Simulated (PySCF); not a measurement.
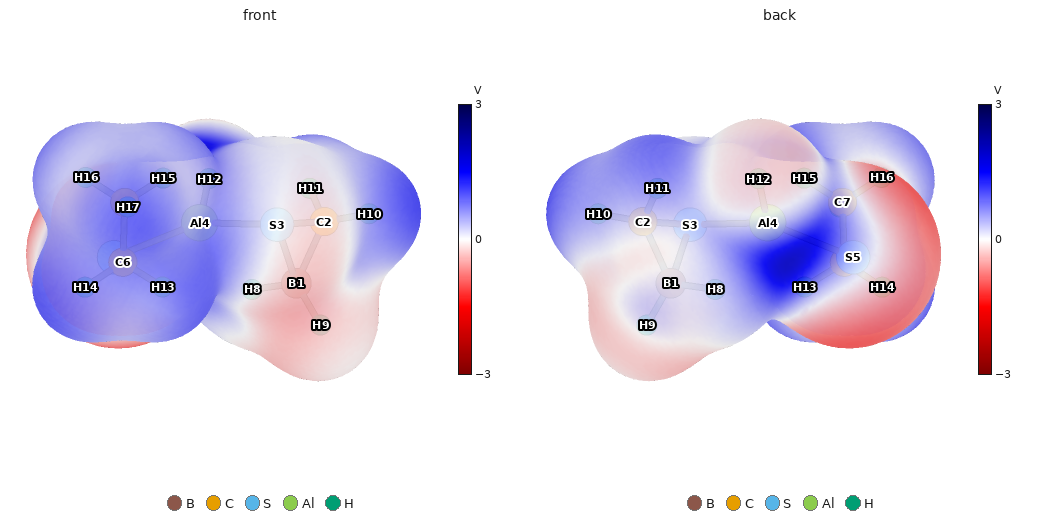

Figure. C3H10AlBS2. The electrostatic potential painted on the density surface at 0.002 e/bohr³, seen from the front and from behind; the colour scale runs from red (negative) to blue (positive).

Geometry: GFN2-xTB.

Theory: PySCF 2.14.0, PBE0/def2-SVPD, SCF density, gas phase.

```yaml
atoms:
  - { symbol: B, position_ang: [2.4854, -0.5705, -0.5885] }
  - { symbol: C, position_ang: [2.7682, -0.0879, 0.8566] }
  - { symbol: S, position_ang: [1.0491, -0.7282, 0.8048] }
  - { symbol: Al, position_ang: [0.5125, 1.1271, -0.3982] }
  - { symbol: S, position_ang: [-1.2202, 1.1679, -1.7291] }
  - { symbol: C, position_ang: [-2.1432, -0.3273, -1.1395] }
  - { symbol: C, position_ang: [-2.7376, -0.1142, 0.2367] }
  - { symbol: H, position_ang: [2.1381, 0.3206, -1.3787] }
  - { symbol: H, position_ang: [2.8523, -1.5900, -1.0233] }
  - { symbol: H, position_ang: [3.3445, -0.6805, 1.5555] }
  - { symbol: H, position_ang: [2.7956, 0.9701, 1.1181] }
  - { symbol: H, position_ang: [1.1741, 2.3795, 0.1720] }
  - { symbol: H, position_ang: [-1.4627, -1.1809, -1.1446] }
  - { symbol: H, position_ang: [-2.9194, -0.4825, -1.8870] }
  - { symbol: H, position_ang: [-1.9400, 0.0391, 0.9711] }
  - { symbol: H, position_ang: [-3.3873, 0.7582, 0.2423] }
  - { symbol: H, position_ang: [-3.3163, -0.9884, 0.5302] }
```

**Which sites attract a positive test charge, and which a negative one?**

A positive charge is drawn to the negative regions and a negative charge to the positive ones. The most negative region (about −0.9 V) lies over S5, the most positive (about +1.9 V) over Al4.

**How polar is the molecule by this calculation?**

Its dipole moment is 1.67 D.

The TDDFT PBE0/def2-SVPD run behind this (17 atoms in its input) took 70 s on one thread of Arm Neoverse V2, with a peak memory of 0.91 GiB. The host was shared, so the time is rough.
